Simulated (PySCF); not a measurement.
## Geometry relaxation of C$_{3}$H$_{8}$O$_{3}$S (part 1 of 2)

System: C$_{3}$H$_{8}$O$_{3}$S, SMILES CCCS(=O)(=O)O.
Method: PBE0-D3(BJ)/def2-SVP geometry optimisation from a GFN2-xTB Hessian, gas phase (PySCF 2.14.0).

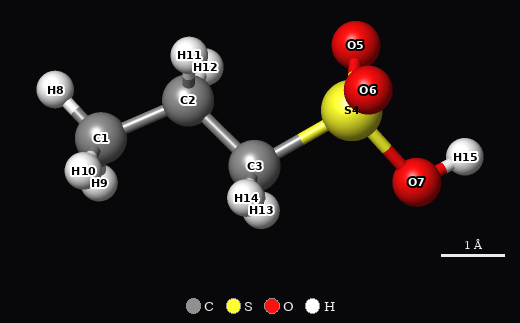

Figure 1. The input geometry (ball-and-stick view, seen on its broad side; atoms are numbered from 1 in the order of the input).

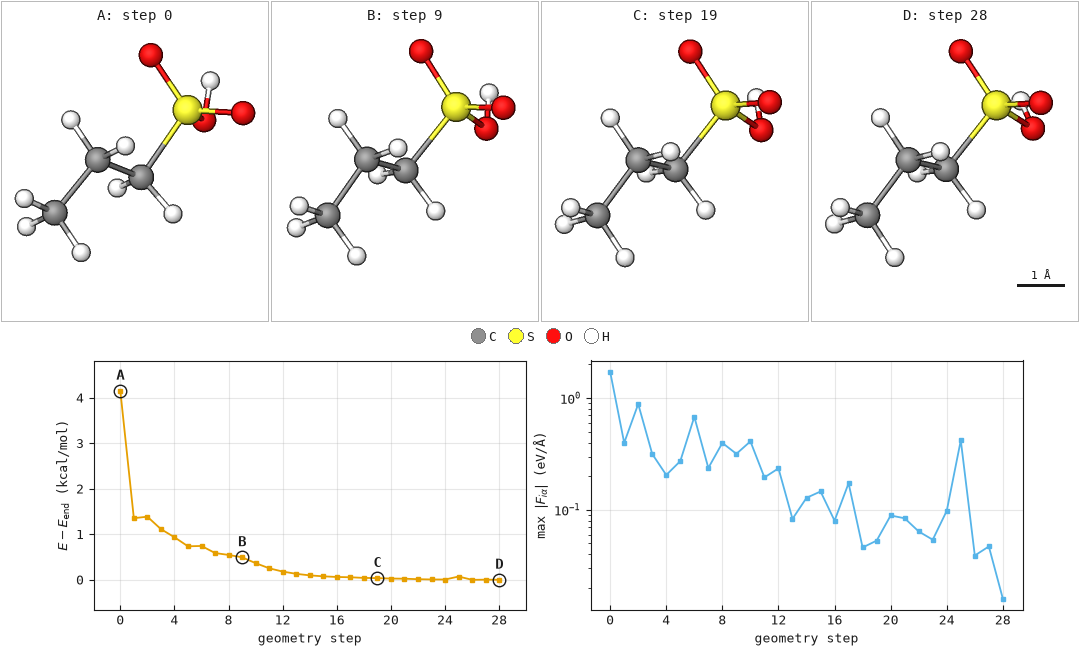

Figure 2. Frames of the relaxation (ball-and-stick view, seen at a tilt) above the curves, on which the letters mark them (steps are counted from 0).

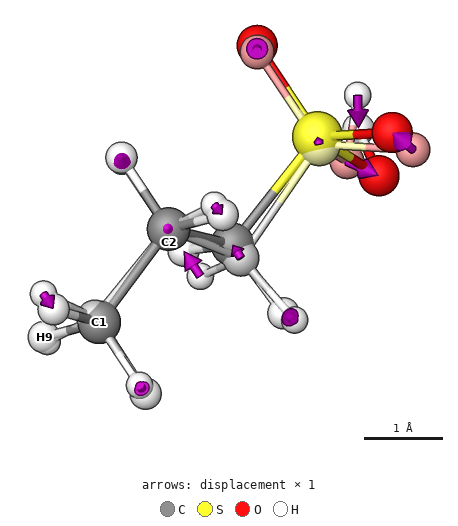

Figure 3. Start (faint) and end (solid) with the displacements as pink arrows, at true length (ball-and-stick view, seen at a tilt). The two geometries are laid on each other by the best rigid fit. The energy falls by 4.15 kcal/mol in 28 geometry steps. Largest force component: 1.7 eV/Å at the start, 0.016 eV/Å at the end. O7 moves most after the best rigid fit: 0.50 Å. Largest moves by element: O 0.50 Å, H 0.44 Å, C 0.21 Å, S 0.11 Å. Distances before and after: S4–O5 1.432 → 1.455 Å, S4–O6 1.425 → 1.446 Å, C3–H13 1.085 → 1.100 Å, C1–H10 1.087 → 1.102 Å. Among the angles that change: C2–C3–S4 106.1° → 110.8°, S4–O7–H15 109.5° → 106.4°, O5–S4–O6 118.7° → 121.6°. (Atoms are counted from 1 in the order of the input.)

These pictures come from the run below.

**The input**
```
{"job": {"kind": "geom", "xc": "PBE0", "basis": "def2-SVP", "d3": "d3bj", "grid": 1, "maxiter": 40}, "charge": 0, "multiplicity": 1}
C     -2.262861    -0.249689    -0.024496
C     -0.910632     0.456796    -0.039160
C      0.247028    -0.508317     0.115527
S      1.737466     0.492381     0.072923
O      1.625762     1.524296    -0.913624
O      2.117808     0.850862     1.398237
O      2.802621    -0.584039    -0.507097
H     -3.065643     0.473326    -0.138552
H     -2.328803    -0.967669    -0.838442
H     -2.407509    -0.778975     0.914158
H     -0.858659     1.184155     0.772662
H     -0.780029     0.997578    -0.978405
H      0.316415    -1.216143    -0.703609
H      0.247700    -1.018648     1.072445
H      3.491637    -0.124823    -0.990102
```

The first line tells a small driver script what to run in PySCF; the rest is the geometry in Å.

Launch command:
```bash
OMP_NUM_THREADS=1 python <driver script> task.json out
```

**The program's output**
```
step      E/eV     max force
  0    -20192.02154   1.7737
  1    -20192.14297   0.4121
  2    -20192.14156   1.2116
  3    -20192.15338   0.4560
  4    -20192.16112   0.2902
  5    -20192.16978   0.3804
  6    -20192.16945   0.7261
  7    -20192.17618   0.3134
  8    -20192.17801   0.6011
  9    -20192.18025   0.3610
 10    -20192.18583   0.4533
 11    -20192.19072   0.2173
 12    -20192.19387   0.3222
 13    -20192.19601   0.0936
 14    -20192.19748   0.1633
 15    -20192.19839   0.1616
 16    -20192.19901   0.0977
 17    -20192.19928   0.1948
 18    -20192.19990   0.0633
 19    -20192.20011   0.0628
 20    -20192.20050   0.1086
 21    -20192.20066   0.1064
 22    -20192.20112   0.0796
 23    -20192.20138   0.0697
 24    -20192.20142   0.1212
 25    -20192.19859   0.4560
 26    -20192.20173   0.0446
 27    -20192.20157   0.0587
 28    -20192.20168   0.0205
```

**Trajectory as extended XYZ (Å, eV, eV/Å), 29 frames, from step=0 to step=28**
```
15
Properties=species:S:1:pos:R:3:forces:R:3 step=0 energy=-20192.02154
C    -2.2629   -0.2497   -0.0245    0.6810   0.3060   0.0690
C    -0.9106    0.4568   -0.0392   -0.5270  -0.5170  -0.0270
C     0.2470   -0.5083    0.1155    0.3110   0.7910  -0.2460
S     1.7375    0.4924    0.0729    0.1140  -1.0430  -0.3910
O     1.6258    1.5243   -0.9136   -0.2360   1.0510  -1.2650
O     2.1178    0.8509    1.3982    0.3280   0.2950   1.7180
O     2.8026   -0.5840   -0.5071   -0.4230  -0.8450   0.3090
H    -3.0656    0.4733   -0.1386   -0.3700   0.2630  -0.0430
H    -2.3288   -0.9677   -0.8384   -0.0940  -0.3310  -0.3340
H    -2.4075   -0.7790    0.9142   -0.1570  -0.2640   0.3860
H    -0.8587    1.1842    0.7727   -0.0260   0.3280   0.2100
H    -0.7800    0.9976   -0.9784    0.0280   0.2250  -0.1770
H     0.3164   -1.2161   -0.7036    0.0040  -0.3660  -0.3520
H     0.2477   -1.0186    1.0724    0.0650  -0.3150   0.4030
H     3.4916   -0.1248   -0.9901    0.3030   0.4220  -0.2620
15
Properties=species:S:1:pos:R:3:forces:R:3 step=1 energy=-20192.14297
C    -2.2593   -0.2660   -0.0181    0.2730   0.1370   0.0220
C    -0.9306    0.4767   -0.0067   -0.1600  -0.1780  -0.0190
C     0.2574   -0.4667    0.0836    0.1420   0.3350  -0.0550
S     1.7631    0.5066    0.0598   -0.0970  -0.1930  -0.1650
O     1.7152    1.4735   -1.0228    0.0050   0.0860  -0.2170
O     2.0685    0.9435    1.3995    0.0890   0.0590   0.3980
O     2.8310   -0.6406   -0.3893    0.1360   0.0910  -0.0930
H    -3.0892    0.4404   -0.1182   -0.1560   0.0930  -0.0130
H    -2.3107   -0.9685   -0.8572   -0.0430  -0.1300  -0.1430
H    -2.4075   -0.8320    0.9079   -0.0520  -0.1170   0.1530
H    -0.8950    1.1737    0.8415    0.0100   0.1140   0.0640
H    -0.8195    1.0754   -0.9213   -0.0110   0.0790  -0.0260
H     0.3101   -1.1499   -0.7696    0.0150  -0.1090  -0.1360
H     0.2837   -1.0342    1.0200    0.0200  -0.1240   0.0930
H     3.4551   -0.2007   -0.9967   -0.1720  -0.1410   0.1380
15
Properties=species:S:1:pos:R:3:forces:R:3 step=2 energy=-20192.14156
C    -2.2548   -0.2729    0.0199   -0.0070   0.0300  -0.0200
C    -0.9413    0.4925   -0.0127    0.0230  -0.0420  -0.0380
C     0.2639   -0.4423    0.0092   -0.0260  -0.0640   0.0680
S     1.7680    0.5212    0.0625    0.1880   0.3390  -0.0030
O     1.8033    1.4336   -1.0884    0.0690  -0.4820   0.6390
O     1.9636    1.0148    1.4220   -0.0600  -0.2590  -0.7590
O     2.8725   -0.6614   -0.2479    0.3990   0.8850  -0.7250
H    -3.1107    0.4156   -0.0549    0.0370  -0.0230   0.0140
H    -2.3240   -0.9816   -0.8195   -0.0180  -0.0170  -0.0220
H    -2.3673   -0.8469    0.9527    0.0100  -0.0060   0.0040
H    -0.8791    1.1789    0.8477    0.0220  -0.0140  -0.0110
H    -0.8782    1.1171   -0.9213   -0.0010  -0.0530   0.1000
H     0.3216   -1.0711   -0.8967    0.0190   0.1000   0.1230
H     0.2900   -1.0904    0.9072    0.0010   0.1320  -0.2120
H     3.4447   -0.2760   -0.9672   -0.6560  -0.5260   0.8430
15
Properties=species:S:1:pos:R:3:forces:R:3 step=3 energy=-20192.15338
C    -2.2581   -0.2753   -0.0156   -0.0460  -0.0290   0.0060
C    -0.9428    0.4847   -0.0022    0.0310   0.0320   0.0060
C     0.2631   -0.4396    0.0778   -0.0310  -0.0390  -0.0100
S     1.7692    0.5177    0.0529    0.0340   0.0370  -0.1440
O     1.7384    1.4728   -1.0455   -0.0070  -0.0210   0.0350
O     2.0862    0.9569    1.3942    0.0060   0.0210   0.0740
O     2.8098   -0.6582   -0.3858   -0.2460  -0.2180   0.3160
H    -3.1058    0.4228   -0.0958    0.0280  -0.0360   0.0070
H    -2.3143   -0.9666   -0.8726    0.0010   0.0190   0.0290
H    -2.3998   -0.8680    0.9031    0.0190   0.0230  -0.0310
H    -0.9133    1.1862    0.8476   -0.0020  -0.0050   0.0020
H    -0.8415    1.0956   -0.9136   -0.0250   0.0030   0.0260
H     0.3193   -1.1239   -0.7813   -0.0090   0.0280  -0.0170
H     0.2973   -1.0274    1.0087   -0.0010   0.0170  -0.0510
H     3.4646   -0.2468   -0.9595    0.2440   0.1680  -0.2490
15
Properties=species:S:1:pos:R:3:forces:R:3 step=4 energy=-20192.16112
C    -2.2569   -0.2812   -0.0051    0.0360   0.0550  -0.0040
C    -0.9493    0.4968    0.0040   -0.0010  -0.0300  -0.0150
C     0.2589   -0.4283    0.0520    0.0040   0.0400   0.0010
S     1.7700    0.5225    0.0407    0.0500   0.0370  -0.1520
O     1.7614    1.4627   -1.0725    0.0210  -0.1100   0.0860
O     2.0647    0.9816    1.3813   -0.0050   0.0070   0.0360
O     2.8110   -0.6748   -0.3531   -0.2050  -0.0470   0.2000
H    -3.1146    0.4024   -0.0873    0.0000  -0.0090   0.0060
H    -2.3013   -0.9772   -0.8568   -0.0140  -0.0100  -0.0190
H    -2.3855   -0.8701    0.9157    0.0050  -0.0140   0.0160
H    -0.9174    1.1813    0.8676    0.0200  -0.0100  -0.0100
H    -0.8654    1.1246   -0.8988   -0.0190  -0.0220   0.0520
H     0.3090   -1.0890   -0.8257   -0.0090   0.0100  -0.0040
H     0.2985   -1.0368    0.9690   -0.0040  -0.0040  -0.0530
H     3.4893   -0.2832   -0.9186    0.1220   0.1070  -0.1400
15
Properties=species:S:1:pos:R:3:forces:R:3 step=5 energy=-20192.16978
C    -2.2532   -0.2838    0.0198   -0.0340  -0.0110   0.0170
C    -0.9526    0.5031   -0.0100    0.0300  -0.0230  -0.0020
C     0.2599   -0.4170    0.0031   -0.0270  -0.0250   0.0100
S     1.7724    0.5276    0.0416   -0.0730   0.0990   0.1740
O     1.8102    1.4437   -1.0917    0.0920  -0.1330   0.1170
O     2.0056    1.0091    1.3917   -0.0570  -0.0590  -0.2730
O     2.8235   -0.6827   -0.2721    0.2160   0.2450  -0.1950
H    -3.1224    0.3899   -0.0341    0.0400  -0.0210   0.0160
H    -2.3197   -0.9795   -0.8321   -0.0030   0.0090   0.0070
H    -2.3450   -0.8779    0.9441    0.0010   0.0260  -0.0410
H    -0.8957    1.1858    0.8532    0.0030  -0.0110   0.0120
H    -0.9026    1.1339   -0.9120    0.0070  -0.0050   0.0180
H     0.3134   -1.0472   -0.8984    0.0050   0.0420   0.0340
H     0.2931   -1.0619    0.8963   -0.0010   0.0150  -0.0630
H     3.4853   -0.3121   -0.8870   -0.1980  -0.1470   0.1680
15
Properties=species:S:1:pos:R:3:forces:R:3 step=6 energy=-20192.16945
C    -2.2569   -0.2778    0.0372    0.0290  -0.0330   0.0010
C    -0.9509    0.4983   -0.0043    0.0460  -0.0070  -0.0100
C     0.2581   -0.4300   -0.0349   -0.0180  -0.0230   0.0480
S     1.7618    0.5272    0.0217    0.1480   0.3220   0.1830
O     1.8252    1.4112   -1.1437    0.0900  -0.3540   0.4440
O     1.9427    1.0556    1.3698   -0.1000  -0.2340  -0.6800
O     2.8471   -0.6814   -0.2228   -0.1150   0.3490  -0.0360
H    -3.1184    0.4039    0.0019   -0.0120   0.0120   0.0140
H    -2.3407   -0.9653   -0.8191   -0.0160  -0.0040  -0.0030
H    -2.3389   -0.8766    0.9582   -0.0080  -0.0030  -0.0170
H    -0.8721    1.1608    0.8749    0.0190  -0.0370  -0.0500
H    -0.9150    1.1474   -0.8961    0.0140  -0.0300   0.0760
H     0.3040   -1.0317   -0.9580    0.0130   0.0690   0.0890
H     0.3011   -1.1011    0.8407   -0.0100   0.0560  -0.1110
H     3.5252   -0.3092   -0.8131   -0.0810  -0.0840   0.0510
15
Properties=species:S:1:pos:R:3:forces:R:3 step=7 energy=-20192.17618
C    -2.2558   -0.2798    0.0498    0.0530  -0.0050  -0.0580
C    -0.9511    0.4970   -0.0264    0.0040   0.0250  -0.0090
C     0.2589   -0.4246   -0.0507    0.0290  -0.0960   0.0500
S     1.7662    0.5242    0.0471    0.0780   0.1130  -0.0720
O     1.8644    1.4278   -1.0956   -0.0210  -0.1590   0.2370
O     1.9320    1.0126    1.4027   -0.0850  -0.0170  -0.1850
O     2.8521   -0.6681   -0.2132    0.1400   0.2260  -0.1660
H    -3.1171    0.3971   -0.0150   -0.0550   0.0550   0.0120
H    -2.3450   -1.0070   -0.7724    0.0140   0.0030  -0.0170
H    -2.3374   -0.8334    0.9955    0.0010  -0.0540   0.0590
H    -0.8633    1.1779    0.8369    0.0010  -0.0260  -0.0160
H    -0.9262    1.1298   -0.9287    0.0050  -0.0130   0.0350
H     0.3210   -1.0180   -0.9776    0.0050   0.0650   0.0660
H     0.2875   -1.1078    0.8163    0.0020   0.0640  -0.1020
H     3.4861   -0.2966   -0.8562   -0.1720  -0.1810   0.1680
15
Properties=species:S:1:pos:R:3:forces:R:3 step=8 energy=-20192.17801
C    -2.2510   -0.2894    0.0238   -0.0900   0.0040   0.0010
C    -0.9531    0.5006    0.0057    0.0140   0.0780   0.0450
C     0.2616   -0.4113   -0.0187   -0.0320   0.1430  -0.0220
S     1.7650    0.5356    0.0271    0.1520   0.1300  -0.3100
O     1.8635    1.3987   -1.1472   -0.0260  -0.2280   0.2320
O     1.9375    1.0776    1.3570    0.0030   0.0310   0.0730
O     2.8365   -0.6796   -0.1964    0.3400   0.3390  -0.3500
H    -3.1171    0.3916    0.0080    0.0410  -0.0670  -0.0190
H    -2.3299   -0.9600   -0.8491   -0.0100   0.0570   0.0510
H    -2.3347   -0.9098    0.9322    0.0250   0.0280  -0.0590
H    -0.8950    1.1575    0.8913    0.0280  -0.0610  -0.0470
H    -0.9060    1.1620   -0.8751   -0.0420  -0.0220   0.0200
H     0.3132   -1.0182   -0.9287   -0.0130  -0.0790  -0.1440
H     0.3104   -1.0709    0.8542    0.0030  -0.1310   0.1340
H     3.4715   -0.3535   -0.8717   -0.3930  -0.2220   0.3970
15
Properties=species:S:1:pos:R:3:forces:R:3 step=9 energy=-20192.18025
C    -2.2546   -0.2826    0.0548   -0.1150   0.0760   0.0840
C    -0.9511    0.4970   -0.0189   -0.0090  -0.0480   0.0040
C     0.2604   -0.4225   -0.0691   -0.0080   0.0910  -0.0200
S     1.7568    0.5362    0.0179   -0.0140  -0.1320   0.1730
O     1.8653    1.4042   -1.1379    0.0890   0.1480  -0.3170
O     1.8785    1.0799    1.3539    0.0570  -0.0440   0.0490
O     2.8417   -0.6684   -0.1765   -0.1360  -0.0620   0.2110
H    -3.1217    0.4040    0.0691    0.1640  -0.1400  -0.0240
H    -2.3681   -0.9560   -0.8096   -0.0340   0.0070   0.0160
H    -2.3027   -0.8968    0.9724    0.0070   0.0550  -0.1180
H    -0.8566    1.1588    0.8552    0.0190   0.0200   0.0450
H    -0.9309    1.1465   -0.9080   -0.0250   0.0100   0.0040
H     0.3165   -0.9988   -1.0012   -0.0100  -0.0520  -0.0640
H     0.3026   -1.1100    0.7857   -0.0010  -0.0720   0.0570
H     3.5361   -0.3605   -0.7752    0.0160   0.1420  -0.1000
15
Properties=species:S:1:pos:R:3:forces:R:3 step=10 energy=-20192.18583
C    -2.2541   -0.2832    0.0692    0.0430   0.0320  -0.0180
C    -0.9518    0.4972    0.0000    0.0620   0.0010  -0.0430
C     0.2625   -0.4201   -0.1044   -0.0790  -0.1140   0.0010
S     1.7562    0.5392    0.0039    0.0650   0.1900   0.1340
O     1.9140    1.3600   -1.1931    0.0450  -0.1970   0.2770
O     1.8252    1.1297    1.3312    0.0560  -0.1850  -0.4100
O     2.8573   -0.6685   -0.1014   -0.2040   0.1920   0.1140
H    -3.1151    0.3986    0.0589   -0.0420   0.0270   0.0050
H    -2.3622   -0.9709   -0.7824   -0.0090  -0.0130  -0.0510
H    -2.3134   -0.8797    0.9907    0.0040  -0.0500   0.0440
H    -0.8410    1.1316    0.8963    0.0140  -0.0480  -0.0570
H    -0.9503    1.1772   -0.8705    0.0040  -0.0510   0.0850
H     0.3101   -0.9596   -1.0670   -0.0170   0.0700   0.1400
H     0.3167   -1.1523    0.7229   -0.0180   0.1340  -0.1280
H     3.5182   -0.3679   -0.7418    0.0760   0.0090  -0.0930
15
Properties=species:S:1:pos:R:3:forces:R:3 step=11 energy=-20192.19072
C    -2.2527   -0.2864    0.0467    0.0130  -0.0320  -0.0140
C    -0.9520    0.4981    0.0057    0.0070   0.0270   0.0040
C     0.2613   -0.4147   -0.0643    0.0030   0.0510  -0.0110
S     1.7637    0.5370    0.0136   -0.0440   0.0850  -0.1950
O     1.9032    1.3615   -1.1818   -0.0010  -0.1390   0.1670
O     1.8797    1.1157    1.3334   -0.0160   0.0590   0.0920
O     2.8529   -0.6667   -0.1260    0.0880   0.1210  -0.1030
H    -3.1151    0.3942    0.0450   -0.0380   0.0140   0.0090
H    -2.3521   -0.9541   -0.8245    0.0040   0.0250   0.0100
H    -2.3181   -0.9079    0.9536    0.0010  -0.0030  -0.0090
H    -0.8627    1.1382    0.8986    0.0010  -0.0190  -0.0070
H    -0.9329    1.1721   -0.8659   -0.0010   0.0020   0.0100
H     0.3059   -0.9866   -1.0008    0.0090  -0.0220  -0.0530
H     0.3133   -1.1123    0.7831   -0.0020  -0.0390   0.0470
H     3.4777   -0.3572   -0.8040   -0.0230  -0.1300   0.0530
15
Properties=species:S:1:pos:R:3:forces:R:3 step=12 energy=-20192.19387
C    -2.2524   -0.2889    0.0533   -0.0610  -0.0190   0.0120
C    -0.9537    0.4995    0.0028   -0.0180   0.0130   0.0080
C     0.2617   -0.4093   -0.0789   -0.0030   0.0210   0.0030
S     1.7615    0.5455    0.0088    0.0390   0.0430  -0.0920
O     1.9174    1.3553   -1.1919    0.0040  -0.0720   0.0840
O     1.8556    1.1406    1.3251    0.0020  -0.0190  -0.0160
O     2.8510   -0.6632   -0.0998    0.2010   0.1220  -0.1720
H    -3.1201    0.3902    0.0812    0.0640  -0.0580  -0.0030
H    -2.3650   -0.9409   -0.8296   -0.0020   0.0410   0.0490
H    -2.2991   -0.9282    0.9521    0.0020   0.0440  -0.0800
H    -0.8581    1.1352    0.8974    0.0020  -0.0050   0.0100
H    -0.9438    1.1772   -0.8657   -0.0060   0.0080   0.0040
H     0.3083   -0.9724   -1.0212    0.0080  -0.0150  -0.0390
H     0.3147   -1.1155    0.7622    0.0020  -0.0230   0.0280
H     3.4942   -0.3942   -0.7833   -0.2350  -0.0810   0.2050
```

Timing: the PySCF run behind this (15 atoms in its input) took 5.8 min of wall time on one thread of Intel Xeon Platinum 8259CL, with a peak memory of 0.55 GiB. The host was shared with other jobs, which can slow a run.
